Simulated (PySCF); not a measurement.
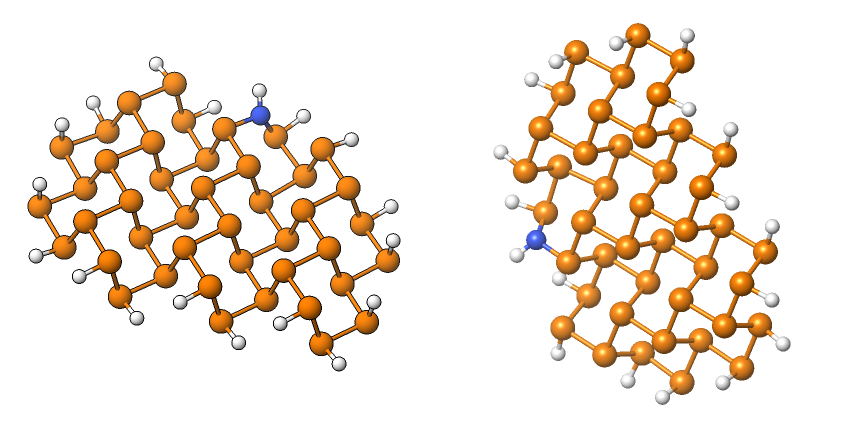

Both panels show the same species. Colours: phosphorus orange, nitrogen blue, hydrogen white.

Computed geometry: GFN2-xTB optimisation. No frequency run is at hand to confirm it as a minimum.

### Give the formula.

H18NP43, 62 atoms: 18 hydrogen, 1 nitrogen and 43 phosphorus.

### How many bonds of each kind are drawn?

55 P–P, 17 P–H, 2 N–P, 1 N–H. Sticks follow a distance rule.

The calculation behind this (62 atoms in its input) took 4.2 min (wall time) on 8 threads of AMD EPYC 9R45, with a peak memory of 5.2 GiB. The host was shared with other jobs, which can slow a run.
